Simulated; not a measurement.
## Decaying states in the gap of BaHf2MgN4

Aim: relax a made-up compound, BaHf2MgN4, and see how good a tunnel barrier it would be. It is built by putting Mg for part of the Ba in the BaHfN2 structure of space group P4/nmm, with the volume rescaled by atomic radii. The parent structure comes from the Materials Project.

Program: an electronic-structure code. Level of theory: PBE DFT, plane waves, PAW files, in the first sound run; inputs show where later runs differ. Results are calculated unless marked as measured.

The structure was built from a prototype and need not be the compound's stable phase.

## (1) Set-up

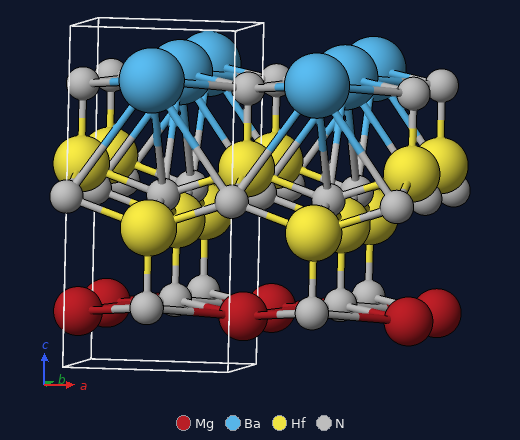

Start, viewed slightly off an axis; magnesium red, barium blue, hafnium yellow, nitrogen light grey. 2×2×1 cells are drawn. Some periodic images of atoms are drawn too.

Coordinates:

```cif
data_structure
_symmetry_space_group_name_H-M 'P4mm'
_symmetry_Int_Tables_number 99
_cell_length_a 3.9426
_cell_length_b 3.9426
_cell_length_c 8.0405
_cell_angle_alpha 90.000
_cell_angle_beta 90.000
_cell_angle_gamma 90.000
_cell_volume 124.98
loop_
_atom_site_label
_atom_site_type_symbol
_atom_site_symmetry_multiplicity
_atom_site_Wyckoff_symbol
_atom_site_fract_x
_atom_site_fract_y
_atom_site_fract_z
_atom_site_occupancy
Mg1 Mg 1 a 0.00000 0.00000 0.15228 1
Ba1 Ba 1 b 0.50000 0.50000 0.84772 1
Hf1 Hf 1 b 0.50000 0.50000 0.41539 1
Hf2 Hf 1 a 0.00000 0.00000 0.58461 1
N1 N 1 a 0.00000 0.00000 0.81903 1
N2 N 1 b 0.50000 0.50000 0.18097 1
N3 N 2 c 0.00000 0.50000 0.50000 1
```

## (2) Relaxing the new crystal

The substituted atoms don't fit the parent's cell, so cell and atoms relax together. A small smearing keeps the run stable in case the gap closes on the way.

input.yaml

```yaml
crystal:
  lattice:
    - [3.9425928675, 0.0, 0.0]
    - [0.0, 3.9425928675, 0.0]
    - [0.0, 0.0, 8.0404731291]
  atoms:
    - { symbol: Mg, position: [0.0, 0.5, 0.15228486] }
    - { symbol: Ba, position: [0.5, 0.0, 0.84771514] }
    - { symbol: Hf, position: [0.5, 0.0, 0.41538643] }
    - { symbol: Hf, position: [0.0, 0.5, 0.58461357] }
    - { symbol: "N", position: [0.0, 0.5, 0.81902593] }
    - { symbol: "N", position: [0.5, 0.0, 0.18097407] }
    - { symbol: "N", position: [0.0, 0.0, 0.5] }
    - { symbol: "N", position: [0.5, 0.5, 0.5] }
kpoints:
  mp_grid: { grid: [6, 6, 4] }
scf:
  occupations: { method: gaussian, width: 0.03 }
hamiltonian:
  xc: pbe
output:
  forces: true
  stress: true
relax:
  f_tol: 0.02
  max_steps: 60
  cell: {}
```

Launch:

```sh
> dft run input.yaml --threads 2 --pin off --max-ram 4096MiB --backend cpu --events-out ev --progress --plain --runs-dir out
```

Numbers of over 12 decimals in the logs are rounded to 6 here.

The program printed:

```text
Engine: dft, aarch64-unknown-linux-gnu
Pseudopotentials: kind: paw
Pseudopotential: Mg, paw, valence charge 10, recommended cutoff 420 eV (normal), Mg.paw
Pseudopotential: Ba, paw, valence charge 10, recommended cutoff 420 eV (normal), Ba.paw
Pseudopotential: Hf, paw, valence charge 26, recommended cutoff 420 eV (normal), Hf.paw
Pseudopotential: N, paw, valence charge 5, recommended cutoff 420 eV (normal), N.paw
Functional definition: PBE
  parameter kappa = 0.804
  parameter beta = 0.066725
  exchange = pbe_x(kappa = kappa, mu = beta*pi^2/3)
  correlation = pbe_c(beta = beta)
Crystal: 8 atoms, lattice volume = 124.981 Å³
Basis set: ecut = 420 eV, 2451 PW (Γ), exchange–correlation on 54×54×108 points (8 copies of the dense FFT grid, shifted against one another)
Bands: 56, of which v1, the nominal top of the filled ones, is band 46 counted from 1 (45 counted from 0)
Symmetry: 8 space group operations
Space group: P4mm (ITA 99), of the structure as read, at distance tolerance 5.0e-5 Å
k-points: 30 of 144 (time reversal used)
Non-local potential: Mg, projectors of the file, l = 0: 3, l = 1: 2, l = 2: 1
Non-local potential: Ba, projectors of the file, l = 0: 3, l = 1: 2, l = 2: 2, l = 3: 2
Non-local potential: Hf, projectors of the file, l = 0: 3, l = 1: 2, l = 2: 2, l = 3: 3
Non-local potential: N, projectors of the file, l = 0: 2, l = 1: 2, l = 2: 1
PAW form: soft (Blöchl's): semilocal exchange-correlation on the pseudo side does not see the compensation charge
PAW one-centre angular grid: Mg, 110 points (default); XC on 64 Gauss nodes
PAW one-centre angular grid: Ba, 194 points (default); XC on 64 Gauss nodes
PAW one-centre angular grid: Hf, 590 points (default); XC on 64 Gauss nodes
PAW one-centre angular grid: N, 110 points (default); XC on 64 Gauss nodes
Initial density: superposition of atomic densities (neutral atoms: chi_scale 0, normalization atom), corrected by the library's trained network
Initial wavefunctions: pseudopotential atomic-orbital guess
Functional: x = pbe(κ = 0.804, μ = 0.219515), c = pbe(β = 0.066725)
SCF iter   1: F=—  HF=-40859.549428 eV  |F-HF|=—  |Δ(HF+E_count)|=         —  Δρ=5.15e-3  dr2=2.97e-2  ethr=1.77e-3  ⟨swp⟩=6.4  Hψ=7297  notcnv=0  defer=14
preconditioner: auto → Resta (q_TF=auto, 2.592 Å⁻¹)  ε∞=4.5  [insulator: Δε(μ)=0.548 eV  Ē_g=15.936 eV  σ=0.030 eV  W_gap=1.00  n_scr=38 (ndim 8)  ℏωp=29.7 eV  f_vac=0.017  D(μ)=0.00/eV (n_scr^D=0)  ε∞_Penn≈4.5]
SCF iter   2: F=—  HF=-40859.546704 eV  |F-HF|=—  |Δ(HF+E_count)|=   2.72e-3  Δρ=2.59e-3  dr2=6.55e-3  ethr=3.23e-5  ⟨swp⟩=2.1  Hψ=3117  notcnv=0  defer=133
SCF iter   3: F=—  HF=-40859.546414 eV  |F-HF|=—  |Δ(HF+E_count)|=   2.90e-4  Δρ=1.19e-3  dr2=2.22e-3  ethr=7.12e-6  ⟨swp⟩=2.0  Hψ=2751  notcnv=0  defer=133
SCF iter   4: F=—  HF=-40859.546196 eV  |F-HF|=—  |Δ(HF+E_count)|=   2.18e-4  Δρ=2.95e-4  dr2=1.80e-4  ethr=2.42e-6  ⟨swp⟩=2.0  Hψ=2438  notcnv=0  defer=133
SCF iter   5: F=—  HF=-40859.546189 eV  |F-HF|=—  |Δ(HF+E_count)|=   7.50e-6  Δρ=1.48e-4  dr2=3.11e-5  ethr=1.95e-7  ⟨swp⟩=2.0  Hψ=2902  notcnv=0  defer=133
SCF iter   6: F=—  HF=-40859.546080 eV  |F-HF|=—  |Δ(HF+E_count)|=   1.09e-4  Δρ=6.55e-5  dr2=6.57e-6  ethr=3.39e-8  ⟨swp⟩=2.0  Hψ=2914  notcnv=0  defer=133
SCF iter   7: F=—  HF=-40859.546078 eV  |F-HF|=—  |Δ(HF+E_count)|=   1.67e-6  Δρ=2.28e-5  dr2=7.88e-7  ethr=7.15e-9  ⟨swp⟩=2.0  Hψ=2875  notcnv=0  defer=133
SCF iter   8: F=—  HF=-40859.546078 eV  |F-HF|=—  |Δ(HF+E_count)|=   3.22e-8  Δρ=1.05e-5  dr2=1.58e-7  ethr=8.56e-10  ⟨swp⟩=2.0  Hψ=2864  notcnv=0  defer=133
SCF iter   9: F=-40859.546078 eV  HF=-40859.546078 eV  |F-HF|=1.56e-8  |Δ(HF+E_count)|=   1.82e-8  Δρ=4.59e-6  dr2=3.41e-8  ethr=1.09e-10  ⟨swp⟩=4.8  Hψ=5961  notcnv=0
SCF 1 converged in 9 iterations: F = -40859.546078 eV  dr2 = 3.41e-8
  greatest PAW one-centre occupation: 1.000 electrons in one spin orbital (limit 2), on the Mg atom at site 0 (counted from 0), in its partial waves of l = 0
relax step   1: F+E_penalty+E_count = -40859.54607840 eV  Δ(F+E_penalty+E_count) = +0.000e0 eV  max|allowed force component| = 3.680e0 eV/Å  Δτ_max = 0.0000 Å  P = +15.014 GPa  Ω = 124.981 Å³  (9 SCF iters, dr2 threshold 1.00e-7 eV, accepted)
Crystal: 8 atoms, lattice volume = 133.361 Å³
Basis set: ecut = 420 eV, 2619 PW (Γ), exchange–correlation on 54×54×108 points (8 copies of the dense FFT grid, shifted against one another)
Initial density: handed on by an earlier stage of this run
Initial wavefunctions: those handed on with the density
iter 1 solved again at ethr=2.41e-3 eV; its pass at ethr=3.10e-3 eV (dr2=2.22e0 eV) is discarded
SCF iter   1: F=—  HF=-40860.841426 eV  |F-HF|=—  |Δ(HF+E_count)|=         —  Δρ=2.59e-2  dr2=2.23e0  ethr=2.41e-3  ⟨swp⟩=1.4  Hψ=8407  notcnv=0
preconditioner: auto → LDOS  [insulator: Δε(μ)=0.083 eV  Ē_g=12.438 eV  σ=0.030 eV  W_gap=0.90  n_scr=38 (ndim 8)  ℏωp=26.5 eV  f_vac=0.017  D(μ)=1.28/eV (n_scr^D=2)  ε∞_Penn≈5.5  β→1.0]
SCF iter   2: F=—  HF=-40862.019885 eV  |F-HF|=—  |Δ(HF+E_count)|=    1.18e0  Δρ=4.46e-2  dr2=9.02e0  ethr=2.41e-3  ⟨swp⟩=4.5  Hψ=5441  notcnv=0  defer=113  recentre
preconditioner: auto → Resta (q_TF=auto, 2.565 Å⁻¹)  ε∞=5.2  [insulator: Δε(μ)=0.320 eV  Ē_g=12.930 eV  σ=0.030 eV  W_gap=1.00  n_scr=38 (ndim 8)  ℏωp=26.5 eV  f_vac=0.003  D(μ)=0.00/eV (n_scr^D=0)  ε∞_Penn≈5.2  β→0.5]
SCF iter   3: F=—  HF=-40860.501460 eV  |F-HF|=—  |Δ(HF+E_count)|=    1.52e0  Δρ=8.43e-3  dr2=8.41e-2  ethr=2.41e-3  ⟨swp⟩=3.7  Hψ=3409  notcnv=0  defer=131
SCF iter   4: F=—  HF=-40860.492225 eV  |F-HF|=—  |Δ(HF+E_count)|=   9.24e-3  Δρ=3.28e-3  dr2=1.05e-2  ethr=9.14e-5  ⟨swp⟩=3.3  Hψ=3393  notcnv=0  defer=126
SCF iter   5: F=—  HF=-40860.492526 eV  |F-HF|=—  |Δ(HF+E_count)|=   3.01e-4  Δρ=5.41e-4  dr2=7.67e-4  ethr=1.14e-5  ⟨swp⟩=2.4  Hψ=2783  notcnv=0  defer=126
SCF iter   6: F=—  HF=-40860.492399 eV  |F-HF|=—  |Δ(HF+E_count)|=   1.27e-4  Δρ=2.74e-4  dr2=1.68e-4  ethr=8.34e-7  ⟨swp⟩=2.2  Hψ=2917  notcnv=0  defer=126
SCF iter   7: F=—  HF=-40860.492372 eV  |F-HF|=—  |Δ(HF+E_count)|=   2.74e-5  Δρ=1.22e-4  dr2=2.85e-5  ethr=1.83e-7  ⟨swp⟩=2.2  Hψ=2920  notcnv=0  defer=126
SCF iter   8: F=—  HF=-40860.492362 eV  |F-HF|=—  |Δ(HF+E_count)|=   9.57e-6  Δρ=4.45e-5  dr2=2.97e-6  ethr=3.10e-8  ⟨swp⟩=2.5  Hψ=2935  notcnv=0  defer=126
SCF iter   9: F=-40860.492363 eV  HF=-40860.492363 eV  |F-HF|=3.10e-8  |Δ(HF+E_count)|=   7.59e-7  Δρ=1.11e-5  dr2=1.79e-7  ethr=8.70e-10  ⟨swp⟩=6.2  Hψ=7170  notcnv=0
SCF 2 converged in 9 iterations: F = -40860.492363 eV  dr2 = 1.79e-7
[...]
SCF iter   7: F=—  HF=-40860.760937 eV  |F-HF|=—  |Δ(HF+E_count)|=   1.29e-5  Δρ=3.35e-5  dr2=1.92e-6  ethr=2.94e-8  ⟨swp⟩=2.0  Hψ=2828  notcnv=0  defer=121
SCF iter   8: F=-40860.760935 eV  HF=-40860.760936 eV  |F-HF|=4.91e-7  |Δ(HF+E_count)|=   9.02e-7  Δρ=2.07e-5  dr2=6.59e-7  ethr=8.70e-10  ⟨swp⟩=5.9  Hψ=7147  notcnv=0
SCF 3 converged in 8 iterations: F = -40860.760935 eV  dr2 = 6.59e-7
relax step   3: F+E_penalty+E_count = -40860.76093516 eV  Δ(F+E_penalty+E_count) = -2.686e-1 eV  max|allowed force component| = 1.273e0 eV/Å  Δτ_max = 0.1966 Å  P = +1.271 GPa  Ω = 131.465 Å³  energy of the carried Pulay correction = -1.283e-2 eV  (8 SCF iters, dr2 threshold 8.00e-7 eV, accepted)
[... from here on, the SCF cycles and remarks between the steps are left out ...]
relax step   4: F+E_penalty+E_count = -40860.75548937 eV  Δ(F+E_penalty+E_count) = +5.446e-3 eV  max|allowed force component| = 1.206e0 eV/Å  Δτ_max = 0.0717 Å  P = -1.048 GPa  Ω = 133.351 Å³  energy of the carried Pulay correction = -1.644e-2 eV  (8 SCF iters, dr2 threshold 8.00e-7 eV, rejected (line search))
relax step   5: F+E_penalty+E_count = -40860.80289699 eV  Δ(F+E_penalty+E_count) = -4.196e-2 eV  max|allowed force component| = 1.739e-1 eV/Å  Δτ_max = 0.0347 Å  P = +0.396 GPa  Ω = 132.437 Å³  energy of the carried Pulay correction = -1.470e-2 eV  (13 SCF iters, accepted)
relax step   6: F+E_penalty+E_count = -40860.80430724 eV  Δ(F+E_penalty+E_count) = -1.410e-3 eV  max|allowed force component| = 2.514e-2 eV/Å  Δτ_max = 0.0127 Å  P = -0.198 GPa  Ω = 133.245 Å³  energy of the carried Pulay correction = -1.624e-2 eV  (7 SCF iters, dr2 threshold 8.00e-7 eV, accepted)
relax step   7: F+E_penalty+E_count = -40860.80532170 eV  Δ(F+E_penalty+E_count) = -1.014e-3 eV  max|allowed force component| = 4.391e-2 eV/Å  Δτ_max = 0.0082 Å  P = +0.161 GPa  Ω = 132.800 Å³  energy of the carried Pulay correction = -1.539e-2 eV  (6 SCF iters, dr2 threshold 2.37e-7 eV, accepted)
relax step   8: F+E_penalty+E_count = -40860.80521074 eV  Δ(F+E_penalty+E_count) = +1.110e-4 eV  max|allowed force component| = 1.211e-3 eV/Å  Δτ_max = 0.0034 Å  P = +0.006 GPa  Ω = 132.972 Å³  energy of the carried Pulay correction = -1.572e-2 eV  (6 SCF iters, dr2 threshold 1.20e-7 eV, accepted)
relax step   9: F+E_penalty+E_count = -40860.82690758 eV  Δ(F+E_penalty+E_count) = -2.170e-2 eV  max|allowed force component| = 1.298e-3 eV/Å  Δτ_max = 0.0000 Å  P = +0.241 GPa  Ω = 132.972 Å³  stress off target by 2.69e-1 GPa  SCF on the basis re-selected at this cell (its energy is not comparable with the rows above)  (8 SCF iters)
relax step  10: F+E_penalty+E_count = -40860.82663429 eV  Δ(F+E_penalty+E_count) = +2.733e-4 eV  max|allowed force component| = 1.301e-2 eV/Å  Δτ_max = 0.0012 Å  P = +0.036 GPa  Ω = 133.210 Å³  energy of the carried Pulay correction = -4.701e-4 eV  (5 SCF iters, dr2 threshold 1.81e-7 eV, accepted)
relax step  11: F+E_penalty+E_count = -40860.82658346 eV  Δ(F+E_penalty+E_count) = +5.083e-5 eV  max|allowed force component| = 4.819e-3 eV/Å  Δτ_max = 0.0009 Å  P = -0.005 GPa  Ω = 133.251 Å³  energy of the carried Pulay correction = -5.471e-4 eV  (5 SCF iters, dr2 threshold 2.36e-8 eV, accepted)
iter 1 solved again at ethr=3.72e-7 eV; its pass at ethr=3.10e-3 eV (dr2=3.42e-4 eV) is discarded
SCF iter   1: F=—  HF=-40860.827072 eV  |F-HF|=—  |Δ(HF+E_count)|=         —  Δρ=1.17e-5  dr2=5.73e-8  ethr=3.72e-7  ⟨swp⟩=3.0  Hψ=11961  notcnv=0
eigensolver tolerance schedule: the retry pair's looser diagonalisation over-reported the residual by 5968.46 of it (diagonalisation noise at 2.52 of the residual, at the tolerance the schedule requests for it); recorded, not acted on — ethr = c·dr2/N_el stays at c = 1.0e-1
preconditioner: auto → Resta (q_TF=auto, 2.565 Å⁻¹)  ε∞=5.3  [insulator: Δε(μ)=0.766 eV  Ē_g=12.733 eV  σ=0.030 eV  W_gap=1.00  n_scr=38 (ndim 8)  ℏωp=26.5 eV  f_vac=0.016  D(μ)=0.00/eV (n_scr^D=0)  ε∞_Penn≈5.3]
SCF iter   2: F=—  HF=-40860.827091 eV  |F-HF|=—  |Δ(HF+E_count)|=   1.91e-5  Δρ=5.32e-6  dr2=1.39e-8  ethr=6.23e-11  ⟨swp⟩=4.1  Hψ=4397  notcnv=0
SCF iter   3: F=—  HF=-40860.827092 eV  |F-HF|=—  |Δ(HF+E_count)|=   5.60e-8  Δρ=2.78e-6  dr2=4.44e-9  ethr=1.51e-11  ⟨swp⟩=2.0  Hψ=2354  notcnv=0
SCF iter   4: F=—  HF=-40860.827092 eV  |F-HF|=—  |Δ(HF+E_count)|=   1.73e-8  Δρ=1.16e-6  dr2=1.61e-9  ethr=4.83e-12  ⟨swp⟩=2.0  Hψ=2704  notcnv=0
SCF iter   5: F=—  HF=-40860.827092 eV  |F-HF|=—  |Δ(HF+E_count)|=   1.54e-9  Δρ=3.08e-7  dr2=2.26e-10  ethr=1.75e-12  ⟨swp⟩=2.0  Hψ=3009  notcnv=0
SCF iter   6: F=-40860.827092 eV  HF=-40860.827092 eV  |F-HF|=7.28e-12  |Δ(HF+E_count)|=  7.28e-12  Δρ=1.44e-7  dr2=4.01e-11  ethr=1.00e-12  ⟨swp⟩=6.0  Hψ=6331  notcnv=0
SCF 12 converged in 6 iterations: F = -40860.827092 eV  dr2 = 4.01e-11
relax step  12: F+E_penalty+E_count = -40860.82709156 eV  Δ(F+E_penalty+E_count) = -5.081e-4 eV  max|allowed force component| = 4.792e-3 eV/Å  Δτ_max = 0.0000 Å  P = -0.003 GPa  Ω = 133.251 Å³  stress off target by 9.70e-3 GPa  SCF on the basis re-selected at this cell (its energy is not comparable with the rows above)  (6 SCF iters)
basis re-selected at this cell: Δ(F+E_penalty+E_count) = -5.081e-4 eV, ΔP = +0.002 GPa vs the last step (what re-selecting the basis moved, of the pressure what is left beyond the Pulay correction that the steps carried, after the strain that the cell walked since its last selection, with what the two solves' SCF thresholds leave and, on support functions, any second-order correction that the steps lacked; it is no m [...]
SCF converged after 6 iterations
Free energy (F): -40860.827092 eV
Harris-Foulkes:  -40860.827092 eV  (|F-HF|=7.28e-12)
Internal energy: -40860.827092 eV  (E = F + TS)
E sigma→0 (E₀):  -40860.827092 eV
Fermi energy:    11.559057 eV
--- Per-component energies (eV) ---
  E_band       = -541.512701
  E_kinetic    = 1611.450691
  E_local      = -18939.504031  (includes V_loc(G=0)·N_el)
  E_nonlocal   = -2150.677278
  E_hartree    = 8624.416922
  E_xc         = -1039.584319
  E_vxc        = -1013.575257  (∫ρ·V_xc dr)
  E_paw        = -19883.878999  (= ΣΔE_a)
  E_vpaw       = 2701.959004  (= ΣTr[D̂ρ^β])
  E_aug_tail   = 0.000372  (compensation charges beyond the density's cutoff)
  E_ewald      = -9083.050449
  E_smearing   = -0.000000  (= −TS)
  E_closure    = -0.000000  (closes the sum)
  Σ components = -40860.827092   (vs F -40860.827092, Δ=0.00e0)
--- Forces (eV/Å), atoms counted from 1 ---
  atom   1  Mg     0.00000000     0.00000000     0.00066320
  atom   2  Ba     0.00000000     0.00000000     0.00337201
  atom   3  Hf     0.00000000     0.00000000    -0.00382722
  atom   4  Hf    -0.00000000     0.00000000    -0.00040834
  atom   5  N     -0.00000000     0.00000000    -0.00479116
  atom   6  N     -0.00000000     0.00000000     0.00050849
  atom   7  N      0.00000000     0.00000000     0.00224305
  atom   8  N     -0.00000000     0.00000000     0.00224305
  max |Σ_I F_I| component: 3.07e-6 eV/Å
--- Stress (GPa, compression-positive) ---
        0.000258       0.000000       0.000000
        0.000000       0.000258       0.000000
        0.000000       0.000000      -0.009697
  P = ⅓ Tr σ = -0.0031 GPa (-0.031 kbar)
--- Relaxed structure (10 steps of the walk, 9 accepted, 2 SCFs on fresh bases) ---
  F+E_penalty+E_count = -40860.82709156 eV   max|allowed force component| = 4.792e-3 eV/Å   (the final SCF, on the basis selected at the relaxed cell)
  cell:  # Å, volume = 133.2510 Å³
    - [4.043919, 0.0, 0]
    - [0.0, 4.043919, 0.0]
    - [0, 0.0, 8.148270]
  atoms:
    - { symbol: Mg, position: [0, 0.500000, 0.104181] }
    - { symbol: Ba, position: [0.500000, 0.0, 0.854991] }
    - { symbol: Hf, position: [0.500000, 0.0, 0.409396] }
    - { symbol: Hf, position: [0, 0.500000, 0.599496] }
    - { symbol: N, position: [0, 0.500000, 0.848744] }
    - { symbol: N, position: [0.500000, 0.0, 0.163607] }
    - { symbol: N, position: [0, 0.0, 0.509792] }
    - { symbol: N, position: [0.500000, 0.500000, 0.509792] }
```

The job ended after 1.9 min (2 threads of Arm Neoverse V2, shared host; peak memory 0.5 GiB).

The steps of the relaxation:

| step | energy less that of the first step (eV) | largest force component (eV/Å) | pressure (GPa) | volume (Å³) |
| --- | --- | --- | --- | --- |
| 1 | 0.0000 | 3.6801 | 15.01 | 124.98 |
| 2 | -0.9463 | 1.7085 | 0.87 | 133.36 |
| 3 | -1.2149 | 1.2731 | 1.27 | 131.47 |
| 4 | -1.2094 | 1.2065 | -1.05 | 133.35 |
| 5 | -1.2568 | 0.1739 | 0.40 | 132.44 |
| 6 | -1.2582 | 0.0251 | -0.20 | 133.25 |
| 7 | -1.2592 | 0.0439 | 0.16 | 132.80 |
| 8 | -1.2591 | 0.0012 | 0.01 | 132.97 |
| 9* | -1.2808 | 0.0013 | 0.24 | 132.97 |
| 10 | -1.2806 | 0.0130 | 0.04 | 133.21 |
| 11 | -1.2805 | 0.0048 | -0.01 | 133.25 |
| 12* | -1.2810 | 0.0048 | 0.00 | 133.25 |

Relaxation steps marked * repeat the geometry before them on a plane-wave basis chosen anew for their cell, so energy and pressure can jump there. Relaxation step 4 was tried and not accepted.

Forces are held to the 8 operations that the run works with; a distortion that breaks them can't arise in this run.

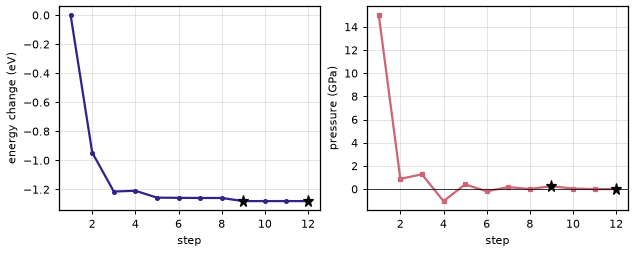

Energy and pressure along the relaxation. Stars mark steps on a basis chosen anew.

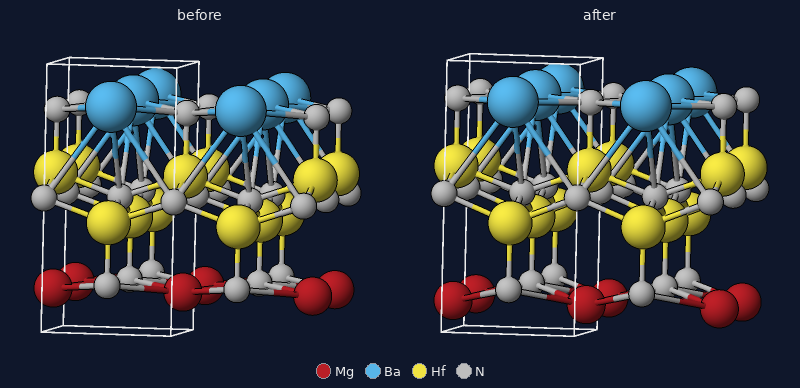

The structure before and after the relaxation, drawn at the same scale.

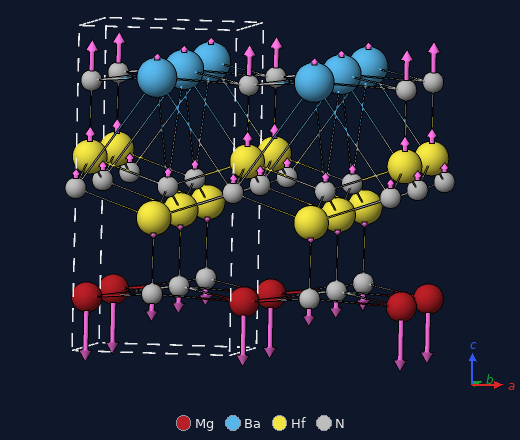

Displacements in the relaxation, exaggerated, measured against the changing cell; the longest in the cell stands for 0.39 Å. 2×2×1 cells are drawn. Some periodic images of atoms are drawn too.

| conventional cell, symmetrised | before | after | change |
| --- | --- | --- | --- |
| a (Å) | 3.943 | 4.044 | +2.6 % |
| b (Å) | 3.943 | 4.044 | +2.6 % |
| c (Å) | 8.040 | 8.148 | +1.3 % |
| volume (Å³/atom) | 15.62 | 16.66 | +6.6 % |

The atoms that moved most (Å, as changes of fractional coordinates times the final cell):

| atom | dx | dy | dz | length |
| --- | --- | --- | --- | --- |
| Mg1 | 0.000 | 0.000 | -0.392 | 0.392 |
| N5 | 0.000 | 0.000 | 0.242 | 0.242 |
| N6 | 0.000 | 0.000 | -0.142 | 0.142 |
| Hf4 | 0.000 | 0.000 | 0.121 | 0.121 |
| N7 | 0.000 | 0.000 | 0.080 | 0.080 |
| N8 | 0.000 | 0.000 | 0.080 | 0.080 |
| Ba2 | 0.000 | 0.000 | 0.059 | 0.059 |
| Hf3 | 0.000 | 0.000 | -0.049 | 0.049 |

The relaxed structure:

```
Mg Ba Hf N
1.0
     4.04392    0.00000    0.00000
     0.00000    4.04392    0.00000
     0.00000    0.00000    8.14827
Mg Ba Hf N
1 1 2 4
Direct
  0.00000 0.50000 0.10418
  0.50000 0.00000 0.85499
  0.50000 0.00000 0.40940
  0.00000 0.50000 0.59950
  0.00000 0.50000 0.84874
  0.50000 0.00000 0.16361
  0.00000 0.00000 0.50979
  0.50000 0.50000 0.50979
```

This step gave:

```yaml
free_energy: -40860.8271 eV
fermi_energy: 11.56 eV
pressure: -0.003060 GPa
```

The largest force component on a free atom ends at 0.0048 eV/Å.

(Continued in part 2 of 3.)

[Logs are printed without paths, hosts, clocks, repeated set-up lines and the standing remarks that a program may print on its own settings, such as how far it seeks lower states.]

[Hosts, paths, dates, database ids (printed as entryN), source tags and the programs' standing remarks are cut or masked in the printed files.]
